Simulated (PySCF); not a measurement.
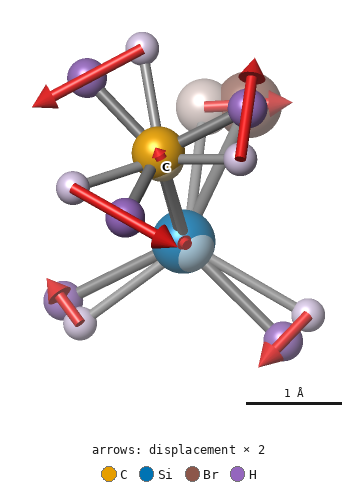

A relaxation of CH5BrSi. The starting structure is drawn faded, the final one solid; red arrows show the displacements, magnified 2 times. The two geometries are superimposed by the best rigid fit.

A ball-and-stick model, seen from a free direction.

The start comes from GFN2-xTB. Its atoms were then displaced at random by about 0.03 Å.

The calculation used PySCF 2.14.0, density-fitted response routines, PBE0-D3(BJ)/def2-SVP geometry optimisation, gas phase. 

> Atoms of which element are displaced furthest, and by how much?

Hydrogen: up to 0.68 Å, against 0.47 Å for bromine.

> Describe the change and its energy.

Over 14 geometry steps the energy falls by 42.4 kJ/mol. The atom that moves furthest after the best rigid fit is an H atom (0.68 Å). Largest moves by element: H 0.68 Å, Br 0.47 Å, Si 0.07 Å, C 0.07 Å. Some distances before and after: C–H 1.188 → 1.101 Å, C–Si 1.801 → 1.867 Å, C–H 1.035 → 1.100 Å, C–H 1.135 → 1.101 Å. Bond angles that change, for instance: H–C–H 101.0° → 108.7°, H–C–H 102.7° → 108.3°, Br–Si–H 102.1° → 107.4°. Among other motions, groups turn about C–Si by about 50°. Cost: 62 s on 1 thread of Arm Neoverse N1 (shared host).
